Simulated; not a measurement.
```xyz
7

N    -0.4083   -1.4591    0.0256
C     0.0028   -0.3572   -0.3179
Si    0.8777    1.0908    0.4538
H    -0.8718   -2.0573   -0.6642
H     2.1264    1.2777   -0.3237
H    -0.0144    2.2595    0.2615
H     1.2001    0.9317    1.9001
```

Geometry: PBE0-D4/def2-TZVP.

All numbers below come from UKS PBE0-D4/def2-TZVPP.

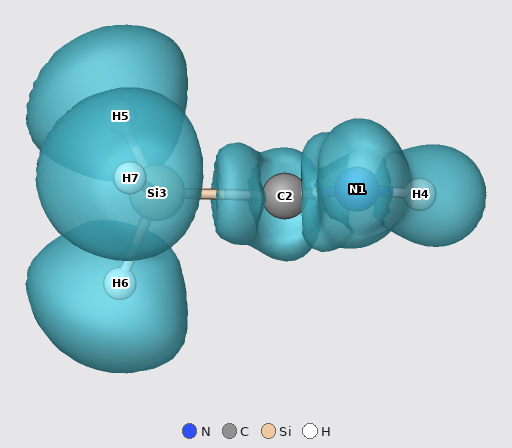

CH4NSi (doublet). Isosurface of the ELF at 0.75 (cyan), seen from one side. Only the valence region is drawn (cores and ρ < 0.01 e/Å³ removed).

Identify the bonds, lone pairs and shells in this picture.

The ELF exceeds this value in three regions around hydrogen nuclei, one region on C in which the atom's valence shell and bonds are merged and one joined region spread over several atoms (H, N), in which their bonds and any lone pairs are merged.

Values along some short contacts:
C–N (1.23 Å): the ELF peaks at about 0.90 between the atoms; a multiple bond. C–Si (1.86 Å): the ELF peaks at about 0.95 between the atoms, as expected for localised, covalent bonding.

Timing: the PBE0-D4/def2-TZVPP run behind this (7 atoms in its input) took 3.7 s of wall time on 2 threads of Arm Neoverse V1. Launch command: `dft run in.yaml --threads 2 --pin off --events-out ev --progress --plain --max-ram 4352MiB`. The host was shared with other jobs. The program was a development build.
